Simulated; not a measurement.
A series of calculations on C2H6BNS

**1. Relaxation**

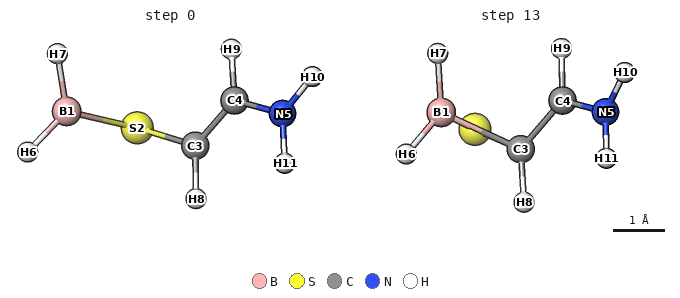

The structure of C$_{2}$H$_{6}$BNS before (left) and after (right) a relaxation, at one scale.

Style: ball-and-stick. Shown at a tilt.

The run was meant to prepare an end point of a later path (torsion) calculation, from a guessed geometry; whether the relaxed structure still is that end point isn't judged here.

These are results of RKS PBE-D4/6-31G*, not measurements.

Input file:
```yaml
crystal:
  periodic: [false, false, false]
  atoms:
    - { symbol: B, position_ang: [-0.325, 1.9418, 1.3596] }
    - { symbol: S, position_ang: [-1.3927, 0.4018, 1.4671] }
    - { symbol: C, position_ang: [-0.2113, -0.546, 0.5402] }
    - { symbol: C, position_ang: [-0.2117, -0.6819, -0.7688] }
    - { symbol: "N", position_ang: [0.6727, -1.4642, -1.5167] }
    - { symbol: H, position_ang: [0.4222, 2.2582, 2.1807] }
    - { symbol: H, position_ang: [-0.4964, 2.7177, 0.4344] }
    - { symbol: H, position_ang: [0.6726, -0.9995, 1.0882] }
    - { symbol: H, position_ang: [-1.1025, -0.208, -1.253] }
    - { symbol: H, position_ang: [0.5711, -1.5561, -2.5094] }
    - { symbol: H, position_ang: [1.4664, -1.9209, -1.0018] }
basis:
  gaussian: { orbitals: "6-31G*" }
hamiltonian:
  xc: pbe
  dispersion: d4
relax:
  f_tol: 0.015
  max_steps: 40
output:
  orbitals: {}
```

Run as
```bash
dft run input.yaml --threads 1 --pin off --max-ram 2048MiB --backend cpu --events-out ev --progress --plain --runs-dir out
```

### Describe what moved and what it gained.

Over 12 accepted moves (13 points after the start) the energy falls by 1.122 eV. Largest force component: 3.2 eV/Å at the start, 0.0066 eV/Å at the end. The line search rejected the trial step at point 5 of the run, counted from 0. The atom that moves furthest after the best rigid fit is H6 (0.89 Å). Largest moves by element: H 0.89 Å, B 0.71 Å, N 0.35 Å, C 0.32 Å, S 0.32 Å. Some distances before and after: B1–C4 3.380 → 2.424 Å, B1–C3 2.622 → 1.740 Å, C3–C4 1.316 → 1.394 Å, B1–H6 1.154 → 1.209 Å. Among the angles between lasting bonds that change: B1–S2–C3 91.7° → 56.2°, C3–C4–H9 112.8° → 118.8°, H10–N5–H11 121.5° → 116.3°.

**2. Relaxation**

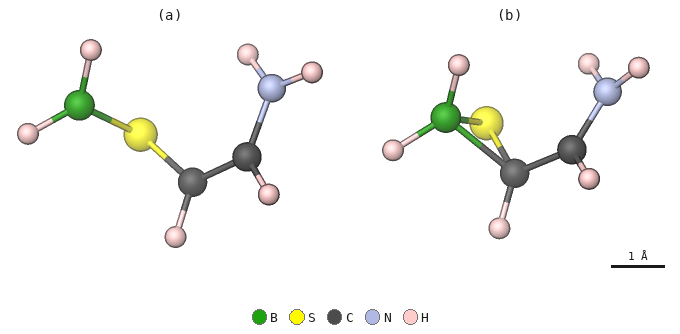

The structure of C2H6BNS before (left) and after (right) a relaxation, at one scale.

Style: ball-and-stick. Shown at a tilt.

The run was meant to prepare an end point of a later path (torsion) calculation, from a guessed geometry; whether the relaxed structure still is that end point isn't judged here.

These are results of RKS PBE-D4/6-31G* in the program, not measurements. Settings: no spin polarisation; force threshold 0.015 eV/Å; at most 40 steps.

Summarise the run.

The atom that moves furthest after the best rigid fit is an H atom (0.64 Å). Largest moves by element: H 0.64 Å, B 0.57 Å, C 0.38 Å, S 0.36 Å, N 0.16 Å. Some distances before and after: B–C 2.622 → 1.723 Å, C–C 1.316 → 1.405 Å, C–N 1.398 → 1.334 Å, B–H 1.154 → 1.207 Å. Bond angles that change, for instance: B–S–C 91.7° → 55.0°, C–C–H 112.8° → 120.3°, S–C–C 125.0° → 119.2°. The energy falls by 111.2 kJ/mol in 9 accepted moves (10 points after the start). Largest force component: 3.4 eV/Å at the start, 0.0076 eV/Å at the end. The line search rejected the trial step at point 6 of the run, counted from 0. Cost: 23 s on 1 thread of Intel(R) Xeon(R) 6975P-C (Granite Rapids), with other jobs on the host, peak memory 0.27 GiB.

**3. Path**

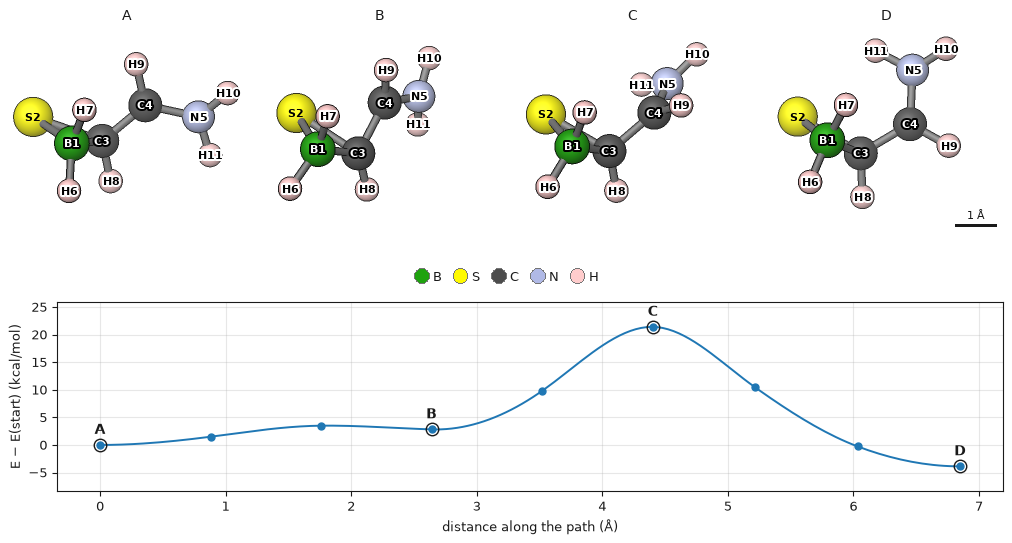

A search for the minimum-energy path of C₂H₆BNS by the nudged elastic band. Images are numbered from 0 (start) to 8 (end). Frames A to D are images 0, 3, 5, 8. A ball-and-stick model, seen at a tilt.

Level of theory: RKS PBE-D4/6-31G*. Set-up: 7 movable images; climbing image; force threshold 0.05 eV/Å; iteration limit 60; starting path through a guess of the saddle point.

What happens along the path, and what is the barrier?

Answer. The path has more than one stage, and so few images may leave a stage unresolved. No bond forms or breaks between the ends. Bond angles that change up to the highest image, for instance: B1–C3–C4 100.7° → 116.1°, S2–C3–C4 120.2° → 108.0°. The energy climbs by 21.4 kcal/mol to image 5 and then falls by 25.3 kcal/mol, so the end point sits at −3.9 kcal/mol. The band converged in 12 iterations. The largest component of the band force went from 22 to 0.049 eV/Å. The climbing image converged on the top of the path. Its vibrational analysis gives one imaginary mode (448i cm⁻¹), as a transition state must have.

Cost: 2.6 min on 1 thread of Intel(R) Xeon(R) 6975P-C (Granite Rapids), with other jobs on the host, peak memory 0.27 GiB.
